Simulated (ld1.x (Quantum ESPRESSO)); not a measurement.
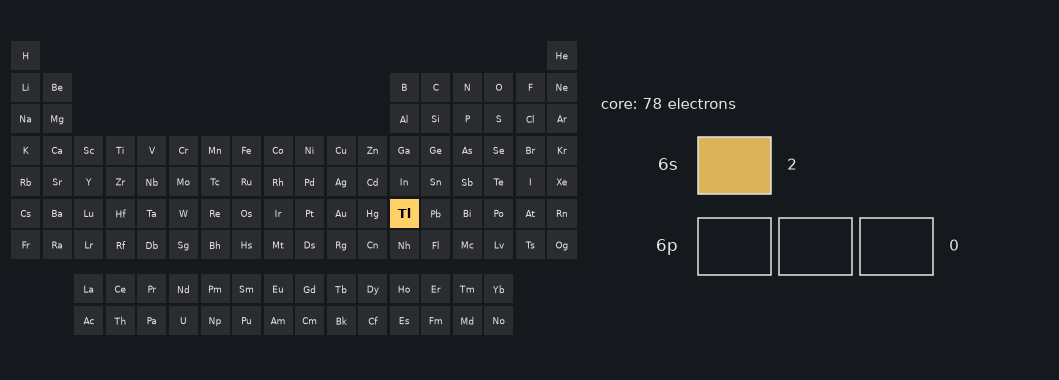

Left, the place of thallium in the periodic table; right, the valence shells of the reference configuration: a box for each of the 2l + 1 orbitals, shaded by the share of the shell that is filled, with the electron count at the right.

Tl: pseudopotential generation (part 1 of 2)

Thallium (Tl, Z = 81), core [Xe] 4f14 5d10, reference valence 6s2 6p0 (an ion of charge +1), valence charge 3. Computed at this level: TM potential, BLYP, scalar-relativistic, made with ld1.x (Quantum ESPRESSO) 7.5.

## Input
```
 &input
   title='Tl', zed=81., rel=1, dft='BLYP', iswitch=3,
   config='[Xe] 4f14 5d10 6s2 6p0 6d-2',
   nld=3, rlderiv=3.05, eminld=-3.0, emaxld=5.0, deld=0.02
 /
 &inputp
   pseudotype=2, tm=.true., lloc=0,
   nlcc=.true., new_core_ps=.true., rcore=1.10,
   file_pseudopw='Tl.UPF', file_wfcaegen='ae.wfc', file_wfcncgen='nc.wfc', file_beta='beta', file_chi='chi'
 /
3
6P  2  1   0.00   0.00  2.80  2.80  0.0
6D  3  2  -2.00   0.10  2.15  2.15  0.0
6S  1  0   2.00   0.00  1.65  1.65  0.0
 &test
   configts(1)='6s2 6p0'
 /
```

## Input of the test run
```
 &input
   title='Tl', zed=81., rel=1, dft='BLYP', iswitch=2,
   config='[Xe] 4f14 5d10 6s2 6p0 6d-2'
 /
 &test
   file_pseudo='Tl.UPF', nconf=8,
   configts(1)='6s2 6p0',
   configts(2)='6s2 6p1',
   configts(3)='6s1 6p0',
   configts(4)='6s2 6p0.5',
   configts(5)='6s0 6p3',
   configts(6)='6s2 6p1.3',
   configts(7)='6s1 6p1',
   configts(8)='6s1 6p2'
 /
```

Hardware: 1 CPU thread, shared host.

Launched with:
```bash
ld1.x < Tl.in > Tl.out
```

## Log
```
     Program LD1 v.7.5
     --------------------------- All-electron run ----------------------------

     Tl
     scalar relativistic calculation

     atomic number is 81.00
     dft =BLYP   lsd =0 sic =0 latt =0  beta=0.20 tr2=1.0E-14
     Exchange-correlation= BLYP
                           (   1   3   1   3   0   0   0)
     mesh =1281 r(mesh) = 100.03807 a.u. xmin = -7.00 dx = 0.01250
     1 Ry =  13.60569312 eV, c = 137.03599908

     n l     nl                  e(Ry)          e(Ha)          e(eV)
     1 0     1S 1( 2.00)     -6295.4567     -3147.7284    -85654.0525
     2 0     2S 1( 2.00)     -1121.3234      -560.6617    -15256.3826
     2 1     2P 1( 6.00)      -964.3461      -482.1731    -13120.5973
     3 0     3S 1( 2.00)      -268.0353      -134.0176     -3646.8057
     3 1     3P 1( 6.00)      -222.8698      -111.4349     -3032.2977
     4 0     4S 1( 2.00)       -60.2128       -30.1064      -819.2362
     4 1     4P 1( 6.00)       -45.4121       -22.7060      -617.8630
     3 2     3D 1(10.00)      -176.1253       -88.0627     -2396.3072
     5 0     5S 1( 2.00)       -10.1574        -5.0787      -138.1979
     5 1     5P 1( 6.00)        -6.1169        -3.0585       -83.2252
     4 2     4D 1(10.00)       -28.0815       -14.0408      -382.0687
     4 3     4F 1(14.00)        -8.9031        -4.4515      -121.1324
     5 2     5D 1(10.00)        -1.6588        -0.8294       -22.5688
     6 0     6S 1( 2.00)        -1.1983        -0.5991       -16.3032
     6 1     6P 1( 0.00)        -0.6075        -0.3038        -8.2658

     final scf error:  7.4E-15 reached in  23 iterations

     Etot =  -40493.620242 Ry,  -20246.810121 Ha, -550943.770456 eV

     Ekin =   45627.954977 Ry,   22813.977489 Ha,  620799.953248 eV
     Encl = -100960.300126 Ry,  -50480.150063 Ha,-1373634.861116 eV
     Eh   =   15597.061574 Ry,    7798.530787 Ha,  212208.833403 eV
     Exc  =    -758.336668 Ry,    -379.168334 Ha,  -10317.695990 eV

     normalization and overlap integrals

     s(1S/1S) =  1.000000  <r> =   0.0163  <r2> =    0.0004  r(max) =   0.0100
     s(2S/2S) =  1.000000  <r> =   0.0687  <r2> =    0.0056  r(max) =   0.0582
     s(2P/2P) =  1.000000  <r> =   0.0623  <r2> =    0.0048  r(max) =   0.0482
     s(3S/3S) =  1.000000  <r> =   0.1775  <r2> =    0.0361  r(max) =   0.1642
     s(3P/3P) =  1.000000  <r> =   0.1793  <r2> =    0.0373  r(max) =   0.1642
     s(4S/4S) =  1.000000  <r> =   0.3916  <r2> =    0.1730  r(max) =   0.3699
     s(4P/4P) =  1.000000  <r> =   0.4176  <r2> =    0.1982  r(max) =   0.3889
     s(3D/3D) =  1.000000  <r> =   0.1624  <r2> =    0.0309  r(max) =   0.1327
     s(5S/5S) =  1.000000  <r> =   0.8765  <r2> =    0.8613  r(max) =   0.8030
     s(5P/5P) =  1.000000  <r> =   1.0073  <r2> =    1.1461  r(max) =   0.8986
     s(4D/4D) =  1.000000  <r> =   0.4398  <r2> =    0.2233  r(max) =   0.3938
     s(4F/4F) =  1.000000  <r> =   0.4677  <r2> =    0.2630  r(max) =   0.3563
     s(5D/5D) =  1.000000  <r> =   1.3852  <r2> =    2.2526  r(max) =   1.1113
     s(6S/6S) =  1.000000  <r> =   2.3974  <r2> =    6.5094  r(max) =   2.0504
     s(6P/6P) =  1.000000  <r> =   3.2799  <r2> =   12.2923  r(max) =   2.7334

     ------------------------ End of All-electron run ------------------------

     --------------------- Generating NC pseudopotential ---------------------

      Generating local pot.: lloc=0, matching radius rcloc =   1.6500

      Computing core charge for nlcc:

       r > 1.11 : true rho core
      Core charge pseudized with two Bessel functions
      Integrated core pseudo-charge :  27.51

      Wfc   6P  rcut= 2.803  Using Troullier-Martins method

      Wfc   6D  rcut= 2.129  Using Troullier-Martins method

     ------------------- End of pseudopotential generation -------------------

     --------------------------- All-electron run ----------------------------

     Tl
     scalar relativistic calculation

     atomic number is 81.00
     dft =BLYP   lsd =0 sic =0 latt =0  beta=0.20 tr2=1.0E-14
     Exchange-correlation= BLYP
                           (   1   3   1   3   0   0   0)
     mesh =1281 r(mesh) = 100.03807 a.u. xmin = -7.00 dx = 0.01250
     1 Ry =  13.60569312 eV, c = 137.03599908

     n l     nl                  e(Ry)          e(Ha)          e(eV)
     1 0     1S 1( 2.00)     -6295.4567     -3147.7284    -85654.0525
     2 0     2S 1( 2.00)     -1121.3234      -560.6617    -15256.3826
     2 1     2P 1( 6.00)      -964.3461      -482.1731    -13120.5973
     3 0     3S 1( 2.00)      -268.0353      -134.0176     -3646.8057
     3 1     3P 1( 6.00)      -222.8698      -111.4349     -3032.2977
     4 0     4S 1( 2.00)       -60.2128       -30.1064      -819.2362
     4 1     4P 1( 6.00)       -45.4121       -22.7060      -617.8630
     3 2     3D 1(10.00)      -176.1253       -88.0627     -2396.3072
     5 0     5S 1( 2.00)       -10.1574        -5.0787      -138.1979
     5 1     5P 1( 6.00)        -6.1169        -3.0585       -83.2252
     4 2     4D 1(10.00)       -28.0815       -14.0408      -382.0687
     4 3     4F 1(14.00)        -8.9031        -4.4515      -121.1324
     5 2     5D 1(10.00)        -1.6588        -0.8294       -22.5688
     6 0     6S 1( 2.00)        -1.1983        -0.5991       -16.3032
     6 1     6P 1( 0.00)        -0.6075        -0.3038        -8.2658

     final scf error:  7.4E-15 reached in  23 iterations

     Etot =  -40493.620242 Ry,  -20246.810121 Ha, -550943.770456 eV

     Ekin =   45627.954977 Ry,   22813.977489 Ha,  620799.953248 eV
     Encl = -100960.300126 Ry,  -50480.150063 Ha,-1373634.861116 eV
     Eh   =   15597.061574 Ry,    7798.530787 Ha,  212208.833403 eV
     Exc  =    -758.336668 Ry,    -379.168334 Ha,  -10317.695990 eV

     normalization and overlap integrals

     s(1S/1S) =  1.000000  <r> =   0.0163  <r2> =    0.0004  r(max) =   0.0100
     s(2S/2S) =  1.000000  <r> =   0.0687  <r2> =    0.0056  r(max) =   0.0582
     s(2P/2P) =  1.000000  <r> =   0.0623  <r2> =    0.0048  r(max) =   0.0482
     s(3S/3S) =  1.000000  <r> =   0.1775  <r2> =    0.0361  r(max) =   0.1642
     s(3P/3P) =  1.000000  <r> =   0.1793  <r2> =    0.0373  r(max) =   0.1642
     s(4S/4S) =  1.000000  <r> =   0.3916  <r2> =    0.1730  r(max) =   0.3699
     s(4P/4P) =  1.000000  <r> =   0.4176  <r2> =    0.1982  r(max) =   0.3889
     s(3D/3D) =  1.000000  <r> =   0.1624  <r2> =    0.0309  r(max) =   0.1327
     s(5S/5S) =  1.000000  <r> =   0.8765  <r2> =    0.8613  r(max) =   0.8030
     s(5P/5P) =  1.000000  <r> =   1.0073  <r2> =    1.1461  r(max) =   0.8986
     s(4D/4D) =  1.000000  <r> =   0.4398  <r2> =    0.2233  r(max) =   0.3938
     s(4F/4F) =  1.000000  <r> =   0.4677  <r2> =    0.2630  r(max) =   0.3563
     s(5D/5D) =  1.000000  <r> =   1.3852  <r2> =    2.2526  r(max) =   1.1113
     s(6S/6S) =  1.000000  <r> =   2.3974  <r2> =    6.5094  r(max) =   2.0504
     s(6P/6P) =  1.000000  <r> =   3.2799  <r2> =   12.2923  r(max) =   2.7334

     ------------------------ End of All-electron run ------------------------

     Computing logarithmic derivative in   3.03989
     Computing logarithmic derivative in   3.03989
     Computing the partial wave expansion
       no projector for channel:   0
     R is outside the sphere for l=    1 j= 0.00
     R is outside the sphere for l=    2 j= 0.00

     ---------------------- Testing the pseudopotential ----------------------

     Tl
     scalar relativistic calculation

     atomic number is 81.00   valence charge is  3.00
     dft =BLYP   lsd =0 sic =0 latt =0  beta=0.20 tr2=1.0E-14
     mesh =1281 r(mesh) = 100.03807 xmin = -7.00 dx = 0.01250

     n l     nl             e AE (Ry)        e PS (Ry)    De AE-PS (Ry)
     1 0     6S   1( 2.00)       -1.19826       -1.19826       -0.00000
     2 1     6P   1( 0.00)       -0.60753       -0.60753        0.00000

     eps = 6.3E-15  iter =  9

     Etot =  -40493.620242 Ry,  -20246.810121 Ha, -550943.770456 eV
     Etotps =   -60.563551 Ry,     -30.281776 Ha,    -824.009096 eV

     Ekin =       1.041413 Ry,       0.520707 Ha,      14.169150 eV
     Encl =      -4.698849 Ry,      -2.349424 Ha,     -63.931096 eV
     Ehrt =       1.501012 Ry,       0.750506 Ha,      20.422313 eV
     Ecxc =     -58.407128 Ry,     -29.203564 Ha,    -794.669462 eV
     (Ecc =     -56.739358 Ry,     -28.369679 Ha,    -771.978288 eV)

     ---------------------- End of pseudopotential test ----------------------
```

## Output of the test run (extracts)
```
     ---------------------- Testing the pseudopotential ----------------------

     Tl
     scalar relativistic calculation

     atomic number is 81.00   valence charge is  3.00
     dft =BLYP   lsd =0 sic =0 latt =0  beta=0.20 tr2=1.0E-14
     mesh =1281 r(mesh) = 100.03807 xmin = -7.00 dx = 0.01250

     n l     nl             e AE (Ry)        e PS (Ry)    De AE-PS (Ry)
     1 0     6S   1( 2.00)       -1.19826       -1.19826       -0.00000
     2 1     6P   1( 0.00)       -0.60753       -0.60753        0.00000

     eps = 9.5E-15  iter =  8

     Etot =  -40493.620242 Ry,  -20246.810121 Ha, -550943.770450 eV
     Etotps =   -60.563552 Ry,     -30.281776 Ha,    -824.009096 eV

     Ekin =       1.041413 Ry,       0.520707 Ha,      14.169149 eV
     Encl =      -4.698849 Ry,      -2.349424 Ha,     -63.931096 eV
     Ehrt =       1.501012 Ry,       0.750506 Ha,      20.422313 eV
     Ecxc =     -58.407128 Ry,     -29.203564 Ha,    -794.669463 eV
     (Ecc =     -56.739358 Ry,     -28.369679 Ha,    -771.978288 eV)

     ---------------------- End of pseudopotential test ----------------------

     ---------------------- Testing the pseudopotential ----------------------

     Tl
     scalar relativistic calculation

     atomic number is 81.00   valence charge is  3.00
     dft =BLYP   lsd =0 sic =0 latt =0  beta=0.20 tr2=1.0E-14
     mesh =1281 r(mesh) = 100.03807 xmin = -7.00 dx = 0.01250

     n l     nl             e AE (Ry)        e PS (Ry)    De AE-PS (Ry)
     1 0     6S   1( 2.00)       -0.69694       -0.69137       -0.00557  !
     2 1     6P   1( 1.00)       -0.17265       -0.17078       -0.00187

     eps = 9.7E-15  iter = 20

     Etot =  -40494.001691 Ry,  -20247.000845 Ha, -550948.960326 eV
     Etotps =   -60.943609 Ry,     -30.471805 Ha,    -829.180042 eV
     dEtot_ae =      -0.381449 Ry
     dEtot_ps =      -0.380058 Ry,   Delta E=      -0.001391 Ry

     Ekin =       1.352985 Ry,       0.676493 Ha,      18.408300 eV
     Encl =      -6.390789 Ry,      -3.195394 Ha,     -86.951108 eV
     Ehrt =       2.789024 Ry,       1.394512 Ha,      37.946610 eV
     Ecxc =     -58.766957 Ry,     -29.383479 Ha,    -799.565186 eV
     (Ecc =     -56.739358 Ry,     -28.369679 Ha,    -771.978288 eV)
     Epseu=       0.072127 Ry,       0.036064 Ha,       0.981341 eV

     ---------------------- End of pseudopotential test ----------------------

     ---------------------- Testing the pseudopotential ----------------------

     Tl
     scalar relativistic calculation

     atomic number is 81.00   valence charge is  3.00
     dft =BLYP   lsd =0 sic =0 latt =0  beta=0.20 tr2=1.0E-14
     mesh =1281 r(mesh) = 100.03807 xmin = -7.00 dx = 0.01250

     n l     nl             e AE (Ry)        e PS (Ry)    De AE-PS (Ry)
     1 0     6S   1( 1.00)       -1.87061       -1.90183        0.03122  !
     2 1     6P   1( 0.00)       -1.19015       -1.20818        0.01802  !

     eps = 3.9E-16  iter =  7

     Etot =  -40492.090446 Ry,  -20246.045223 Ha, -550922.956522 eV
     Etotps =   -59.018925 Ry,     -29.509462 Ha,    -802.993377 eV
     dEtot_ae =       1.529795 Ry
     dEtot_ps =       1.544627 Ry,   Delta E=      -0.014831 Ry

     Ekin =       0.593608 Ry,       0.296804 Ha,       8.076443 eV
     Encl =      -2.378545 Ry,      -1.189273 Ha,     -32.361756 eV
     Ehrt =       0.397447 Ry,       0.198723 Ha,       5.407537 eV
     Ecxc =     -57.631434 Ry,     -28.815717 Ha,    -784.115601 eV
     (Ecc =     -56.739358 Ry,     -28.369679 Ha,    -771.978288 eV)

     ---------------------- End of pseudopotential test ----------------------

     ---------------------- Testing the pseudopotential ----------------------

     Tl
     scalar relativistic calculation

     atomic number is 81.00   valence charge is  3.00
     dft =BLYP   lsd =0 sic =0 latt =0  beta=0.20 tr2=1.0E-14
     mesh =1281 r(mesh) = 100.03807 xmin = -7.00 dx = 0.01250

     n l     nl             e AE (Ry)        e PS (Ry)    De AE-PS (Ry)
     1 0     6S   1( 2.00)       -0.93383       -0.92971       -0.00412
     2 1     6P   1( 0.50)       -0.37741       -0.37553       -0.00188

     eps = 3.5E-16  iter =  9

     Etot =  -40493.865492 Ry,  -20246.932746 Ha, -550947.107247 eV
     Etotps =   -60.808354 Ry,     -30.404177 Ha,    -827.339804 eV
     dEtot_ae =      -0.245250 Ry
     dEtot_ps =      -0.244803 Ry,   Delta E=      -0.000448 Ry

     Ekin =       1.227956 Ry,       0.613978 Ha,      16.707192 eV
     Encl =      -5.603591 Ry,      -2.801795 Ha,     -76.240738 eV
     Ehrt =       2.127165 Ry,       1.063582 Ha,      28.941549 eV
     Ecxc =     -58.603974 Ry,     -29.301987 Ha,    -797.347688 eV
     (Ecc =     -56.739358 Ry,     -28.369679 Ha,    -771.978288 eV)
     Epseu=       0.044090 Ry,       0.022045 Ha,       0.599881 eV

     ---------------------- End of pseudopotential test ----------------------

     ---------------------- Testing the pseudopotential ----------------------

     Tl
     scalar relativistic calculation

     atomic number is 81.00   valence charge is  3.00
     dft =BLYP   lsd =0 sic =0 latt =0  beta=0.20 tr2=1.0E-14
     mesh =1281 r(mesh) = 100.03807 xmin = -7.00 dx = 0.01250

     n l     nl             e AE (Ry)        e PS (Ry)    De AE-PS (Ry)
     1 0     6S   1( 0.00)       -0.86758       -0.88166        0.01408  !
     2 1     6P   1( 3.00)       -0.27649       -0.27915        0.00266

     eps = 1.0E-17  iter =  8

     Etot =  -40492.883114 Ry,  -20246.441557 Ha, -550933.741318 eV
     Etotps =   -59.817317 Ry,     -29.908659 Ha,    -813.856059 eV
     dEtot_ae =       0.737128 Ry
     dEtot_ps =       0.746235 Ry,   Delta E=      -0.009107 Ry

     Ekin =       1.523280 Ry,       0.761640 Ha,      20.725284 eV
     Encl =      -5.805174 Ry,      -2.902587 Ha,     -78.983413 eV
     Ehrt =       2.393860 Ry,       1.196930 Ha,      32.570123 eV
     Ecxc =     -58.233116 Ry,     -29.116558 Ha,    -792.301909 eV
     (Ecc =     -56.739358 Ry,     -28.369679 Ha,    -771.978288 eV)
     Epseu=       0.303833 Ry,       0.151916 Ha,       4.133857 eV
```

(Continued in part 2.) Outcome of the run: generated, with a ghost state.

Timing: the run behind this took 2 s of wall time on one thread (processor not recorded).
